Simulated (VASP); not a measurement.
**PbTe: single-point calculation**

The run: single-point calculation of PbTe (P1, 2 atoms in the cell). Method and program: DFT, PBE, plane waves, PAW (VASP 6.6.1).

The structure was built on a prototype by a generator. It belongs to a series of runs on one base structure; here: strained and displaced.

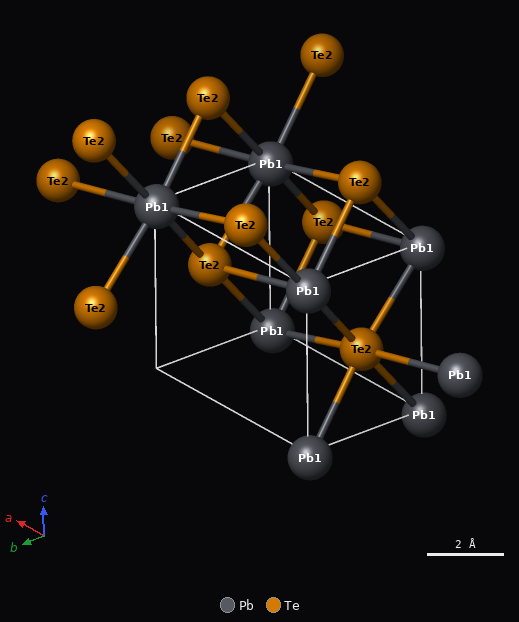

Figure 1. The input geometry (ball-and-stick view of the reduced cell, seen at an oblique angle; bonded neighbours outside the cell are drawn too; atoms are numbered from 1 in the order of the input). An atom can appear more than once, as a periodic image.

Results in brief

- outcome: converged
- space group (tolerance 0.01 Å): P1 (1)
- electrons treated: 20
- free energy: −7.5071 eV
- Fermi energy: 5.186 eV
- band gap: 0.67 eV
- pressure: −0.63 GPa
- largest force (length of the vector): 0.022 eV/Å
- hardware: 1 CPU thread, shared host
- wall time: 97 s
- peak memory: 0.28 GiB

Spin–orbit coupling is left out, which matters for Pb.

INCAR
```
ENCUT = 520.000000
SIGMA = 0.020000
EDIFF = 1.00e-07
GGA = PE
PREC = Accurate
IBRION = -1
ISIF = 2
ISMEAR = -1
NBANDS = 17
NELM = 120
NSW = 0
LASPH = .TRUE.
LCHARG = .FALSE.
LWAVE = .FALSE.
LREAL = .FALSE.
```

KPOINTS
```
KPOINTS created by Atomic Simulation Environment
0
Gamma
6 6 6
0 0 0
```

POSCAR
```
Pb Te
 1.0000000000000000
    -0.0028000000000000    3.2724000000000002    3.2454999999999998
     3.2921000000000000   -0.0983000000000000    3.3409000000000000
     3.2429999999999999    3.3187000000000002   -0.0491000000000000
 Pb  Te
   1   1
Cartesian
  6.4533701899999993  6.4495427000000003  6.4179779000000003
  3.2136292300000000  3.3137869300000005  3.2631873899999997
```

Launched with:
```bash
mpirun -np 1 vasp_std
```

OSZICAR
```
N       E                     dE             d eps       ncg     rms          rms(c)
DAV:   1     0.147502345984E+03    0.14750E+03   -0.90372E+03  3808   0.115E+03
DAV:   2     0.296702852412E+01   -0.14454E+03   -0.14011E+03  4005   0.291E+02
DAV:   3    -0.736239320257E+01   -0.10329E+02   -0.10271E+02  4876   0.842E+01
DAV:   4    -0.764987632961E+01   -0.28748E+00   -0.28728E+00  4891   0.156E+01
DAV:   5    -0.766055031776E+01   -0.10674E-01   -0.10674E-01  5666   0.272E+00    0.296E+00
DAV:   6    -0.750849206522E+01    0.15206E+00   -0.35373E-01  5440   0.385E+00    0.179E+00
DAV:   7    -0.750488302227E+01    0.36090E-02   -0.92956E-02  4658   0.138E+00    0.900E-01
DAV:   8    -0.750728790822E+01   -0.24049E-02   -0.11184E-02  4525   0.104E+00    0.156E-01
DAV:   9    -0.750703460291E+01    0.25331E-03   -0.18071E-03  5813   0.404E-01    0.643E-02
DAV:  10    -0.750709008391E+01   -0.55481E-04   -0.18527E-04  4526   0.910E-02    0.229E-02
DAV:  11    -0.750709765995E+01   -0.75760E-05   -0.32362E-05  5112   0.412E-02    0.110E-02
DAV:  12    -0.750709765800E+01    0.19500E-08   -0.17962E-06  4777   0.108E-02    0.740E-03
DAV:  13    -0.750709733632E+01    0.32167E-06   -0.57346E-07  4273   0.427E-03    0.246E-03
DAV:  14    -0.750709739428E+01   -0.57954E-07   -0.90455E-08  3302   0.243E-03
   1 F= -.75070974E+01 E0= -.75070974E+01  d E =-.390261E-09
```

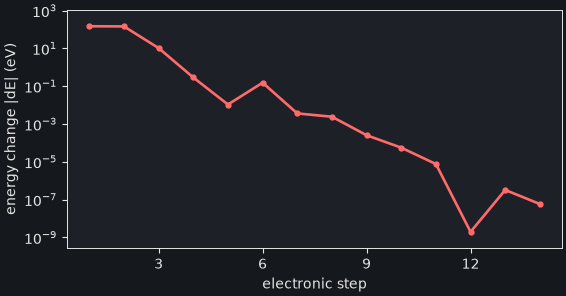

Figure 2. Convergence of the self-consistent field: energy change |dE| against the electronic step. It takes 14 electronic steps. The density is held fixed in the first few steps, and dE rises again when its update begins.

Parts of OUTCAR
```
k-points           NKPTS =    112   k-points in BZ     NKDIM =    112   number of bands    NBANDS=     17

   NELECT =      20.0000    total number of electrons

   dimension x,y,z NGX =    36 NGY =   36 NGZ =   36
   dimension x,y,z NGXF=    72 NGYF=   72 NGZF=   72

  energy-cutoff  :      520.00
  volume of cell :       72.51
      direct lattice vectors                 reciprocal lattice vectors
    -0.002800000  3.272400000  3.245500000    -0.152846326  0.151654220  0.155075877
     3.292100000 -0.098300000  3.340900000     0.150762389 -0.145156175  0.146489356
     3.243000000  3.318700000 -0.049100000     0.155179516  0.147484822 -0.148573356

 k-points in reciprocal lattice and weights: KPOINTS created by Atomic Simulation Env
   0.00000000  0.00000000  0.00000000       0.005
   0.16666667 -0.00000000 -0.00000000       0.009
   0.33333333 -0.00000000 -0.00000000       0.009
   0.50000000  0.00000000  0.00000000       0.005
   0.00000000  0.16666667  0.00000000       0.009
   0.16666667  0.16666667  0.00000000       0.009
   0.33333333  0.16666667 -0.00000000       0.009
   0.50000000  0.16666667  0.00000000       0.009
  -0.33333333  0.16666667  0.00000000       0.009
  -0.16666667  0.16666667 -0.00000000       0.009
   0.00000000  0.33333333  0.00000000       0.009
   0.16666667  0.33333333  0.00000000       0.009
   0.33333333  0.33333333  0.00000000       0.009
   0.50000000  0.33333333  0.00000000       0.009
  -0.33333333  0.33333333 -0.00000000       0.009
  -0.16666667  0.33333333 -0.00000000       0.009
   0.00000000  0.50000000  0.00000000       0.005
   0.16666667  0.50000000  0.00000000       0.009
   0.33333333  0.50000000  0.00000000       0.009
   0.50000000  0.50000000  0.00000000       0.005
   0.00000000  0.00000000  0.16666667       0.009
   0.16666667 -0.00000000  0.16666667       0.009
   0.33333333  0.00000000  0.16666667       0.009
   0.50000000  0.00000000  0.16666667       0.009
  -0.33333333 -0.00000000  0.16666667       0.009
  -0.16666667  0.00000000  0.16666667       0.009
   0.00000000  0.16666667  0.16666667       0.009
   0.16666667  0.16666667  0.16666667       0.009
   0.33333333  0.16666667  0.16666667       0.009
   0.50000000  0.16666667  0.16666667       0.009
  -0.33333333  0.16666667  0.16666667       0.009
  -0.16666667  0.16666667  0.16666667       0.009
   0.00000000  0.33333333  0.16666667       0.009
   0.16666667  0.33333333  0.16666667       0.009
   0.33333333  0.33333333  0.16666667       0.009
   0.50000000  0.33333333  0.16666667       0.009
  -0.33333333  0.33333333  0.16666667       0.009
  -0.16666667  0.33333333  0.16666667       0.009
   0.00000000  0.50000000  0.16666667       0.009
   0.16666667  0.50000000  0.16666667       0.009
   0.33333333  0.50000000  0.16666667       0.009
   0.50000000  0.50000000  0.16666667       0.009
  -0.33333333  0.50000000  0.16666667       0.009
  -0.16666667  0.50000000  0.16666667       0.009
  -0.00000000 -0.33333333  0.16666667       0.009
   0.16666667 -0.33333333  0.16666667       0.009
   0.33333333 -0.33333333  0.16666667       0.009
   0.50000000 -0.33333333  0.16666667       0.009
  -0.33333333 -0.33333333  0.16666667       0.009
  -0.16666667 -0.33333333  0.16666667       0.009
   0.00000000 -0.16666667  0.16666667       0.009
   0.16666667 -0.16666667  0.16666667       0.009
   0.33333333 -0.16666667  0.16666667       0.009
   0.50000000 -0.16666667  0.16666667       0.009
  -0.33333333 -0.16666667  0.16666667       0.009
  -0.16666667 -0.16666667  0.16666667       0.009
   0.00000000  0.00000000  0.33333333       0.009
   0.16666667  0.00000000  0.33333333       0.009
   0.33333333  0.00000000  0.33333333       0.009
   0.50000000  0.00000000  0.33333333       0.009
  -0.33333333  0.00000000  0.33333333       0.009
  -0.16666667  0.00000000  0.33333333       0.009
   0.00000000  0.16666667  0.33333333       0.009
   0.16666667  0.16666667  0.33333333       0.009
   0.33333333  0.16666667  0.33333333       0.009
   0.50000000  0.16666667  0.33333333       0.009
  -0.33333333  0.16666667  0.33333333       0.009
  -0.16666667  0.16666667  0.33333333       0.009
   0.00000000  0.33333333  0.33333333       0.009
   0.16666667  0.33333333  0.33333333       0.009
   0.33333333  0.33333333  0.33333333       0.009
   0.50000000  0.33333333  0.33333333       0.009
  -0.33333333  0.33333333  0.33333333       0.009
  -0.16666667  0.33333333  0.33333333       0.009
   0.00000000  0.50000000  0.33333333       0.009
   0.16666667  0.50000000  0.33333333       0.009
   0.33333333  0.50000000  0.33333333       0.009
   0.50000000  0.50000000  0.33333333       0.009
  -0.33333333  0.50000000  0.33333333       0.009
  -0.16666667  0.50000000  0.33333333       0.009
  -0.00000000 -0.33333333  0.33333333       0.009
   0.16666667 -0.33333333  0.33333333       0.009
   0.33333333 -0.33333333  0.33333333       0.009
   0.50000000 -0.33333333  0.33333333       0.009
  -0.33333333 -0.33333333  0.33333333       0.009
  -0.16666667 -0.33333333  0.33333333       0.009
   0.00000000 -0.16666667  0.33333333       0.009
   0.16666667 -0.16666667  0.33333333       0.009
   0.33333333 -0.16666667  0.33333333       0.009
   0.50000000 -0.16666667  0.33333333       0.009
  -0.33333333 -0.16666667  0.33333333       0.009
  -0.16666667 -0.16666667  0.33333333       0.009
   0.00000000  0.00000000  0.50000000       0.005
   0.16666667  0.00000000  0.50000000       0.009
   0.33333333  0.00000000  0.50000000       0.009
   0.50000000 -0.00000000  0.50000000       0.005
   0.00000000  0.16666667  0.50000000       0.009
   0.16666667  0.16666667  0.50000000       0.009
   0.33333333  0.16666667  0.50000000       0.009
   0.50000000  0.16666667  0.50000000       0.009
  -0.33333333  0.16666667  0.50000000       0.009
  -0.16666667  0.16666667  0.50000000       0.009
   0.00000000  0.33333333  0.50000000       0.009
   0.16666667  0.33333333  0.50000000       0.009
   0.33333333  0.33333333  0.50000000       0.009
   0.50000000  0.33333333  0.50000000       0.009
  -0.33333333  0.33333333  0.50000000       0.009
  -0.16666667  0.33333333  0.50000000       0.009
   0.00000000  0.50000000  0.50000000       0.005
   0.16666667  0.50000000  0.50000000       0.009
   0.33333333  0.50000000  0.50000000       0.009
   0.50000000  0.50000000  0.50000000       0.005

 E-fermi :   5.1863

 k-point     1 :       0.0000    0.0000    0.0000
  band No.  band energies     occupation
      1     -11.8873      2.00000
      2     -11.8845      2.00000
      3     -11.8773      2.00000
      4     -11.8720      2.00000
      5     -11.8705      2.00000
      6      -6.7402      2.00000
      7      -1.0342      2.00000
      8       3.4328      2.00000
      9       3.6076      2.00000
     10       3.8963      2.00000
     11       8.4309      0.00000
     12       8.7039      0.00000
     13       8.8816      0.00000
     14      10.3980      0.00000
     15      10.8777      0.00000
     16      11.0041      0.00000
     17      11.9512      0.00000

 k-point     2 :       0.1667   -0.0000   -0.0000
  band No.  band energies     occupation
      1     -11.8884      2.00000
      2     -11.8834      2.00000
      3     -11.8761      2.00000
      4     -11.8740      2.00000
      5     -11.8675      2.00000
      6      -6.5244      2.00000
      7      -1.5855      2.00000
      8       3.5236      2.00000
      9       3.7316      2.00000
     10       4.0128      2.00000
     11       7.4237      0.00000
     12       7.8157      0.00000
     13       8.0430      0.00000
     14      10.5941      0.00000
     15      10.8993      0.00000
     16      11.3637      0.00000
     17      13.4629      0.00000

 k-point     3 :       0.3333   -0.0000   -0.0000
  band No.  band energies     occupation
      1     -11.8933      2.00000
      2     -11.8849      2.00000
      3     -11.8760      2.00000
      4     -11.8704      2.00000
      5     -11.8605      2.00000
      6      -5.9470      2.00000
      7      -2.7219      2.00000
      8       3.7059      2.00000
      9       3.9149      2.00000
     10       4.3460      2.00000
     11       6.1122      0.00000
     12       6.6284      0.00000
     13       6.8174      0.00000
     14      11.3718      0.00000
     15      12.2591      0.00000
     16      12.7033      0.00000
     17      15.4492      0.00000

 k-point     4 :       0.5000    0.0000    0.0000
  band No.  band energies     occupation
      1     -11.8960      2.00000
      2     -11.8873      2.00000
      3     -11.8761      2.00000
      4     -11.8669      2.00000
      5     -11.8569      2.00000
      6      -5.4804      2.00000
      7      -3.4316      2.00000
      8       3.8427      2.00000
      9       4.0378      2.00000
     10       4.5882      2.00000
     11       5.5281      0.00000
     12       6.1095      0.00000
     13       6.2483      0.00000
     14      12.9658      0.00000
     15      13.5733      0.00000
     16      14.1068      0.00000
     17      14.4548      0.00000

 k-point     5 :       0.0000    0.1667    0.0000
  band No.  band energies     occupation
      1     -11.8895      2.00000
      2     -11.8863      2.00000
      3     -11.8746      2.00000
      4     -11.8714      2.00000
      5     -11.8683      2.00000
      6      -6.5349      2.00000
      7      -1.6554      2.00000
      8       3.6919      2.00000
      9       3.7937      2.00000
     10       3.9475      2.00000
     11       7.6431      0.00000
     12       7.8872      0.00000
     13       8.0601      0.00000
     14      10.4822      0.00000
     15      11.1816      0.00000
     16      11.3828      0.00000
     17      13.3035      0.00000

 [... the levels of 106 k-points are left out ...]

 k-point   112 :       0.5000    0.5000    0.5000
  band No.  band energies     occupation
      1     -11.8963      2.00000
      2     -11.8859      2.00000
      3     -11.8768      2.00000
      4     -11.8667      2.00000
      5     -11.8572      2.00000
      6      -5.4962      2.00000
      7      -3.4003      2.00000
      8       3.8424      2.00000
      9       4.0378      2.00000
     10       4.5537      2.00000
     11       5.5445      0.00000
     12       6.0877      0.00000
     13       6.2238      0.00000
     14      12.9407      0.00000
     15      13.6909      0.00000
     16      14.0913      0.00000
     17      14.4565      0.00000

  Total        0.1157726     -0.6387705     -0.3323843      0.1141879      0.3136054     -0.0831534
  in kB        2.5581675    -14.1145834     -7.3445247      2.5231509      6.9295774     -1.8373986
  external PRESSURE =      -6.3003135 kB  Pullay stress =       0.0000000 kB

 POSITION                                       TOTAL-FORCE (eV/Angst)
 -----------------------------------------------------------------------------------
      6.45337      6.44954      6.41798         0.009357      0.001447      0.019580
      3.21363      3.31379      3.26319        -0.009357     -0.001447     -0.019580
 -----------------------------------------------------------------------------------
    total drift:                               -0.000176      0.000126     -0.000079

  FREE ENERGIE OF THE ION-ELECTRON SYSTEM (eV)
  ---------------------------------------------------
  free  energy   TOTEN  =        -7.5070973943 eV

  energy  without entropy=       -7.5070973939  energy(sigma->0) =       -7.50709739
```

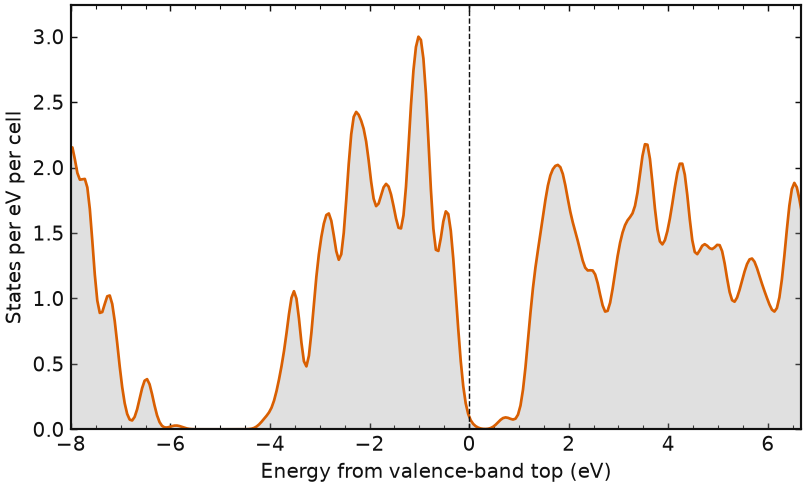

Figure 3. Density of states (the curve is built from the levels of the k mesh with Gaussians 0.3 eV wide, which also blur the band edges), with energies from the valence-band top. There is a gap of 0.67 eV on the k-point mesh. Small ripples come from the finite k-point mesh.

Hardware used: one MPI rank of Intel Xeon Platinum 8488C. The machine was shared with other jobs.
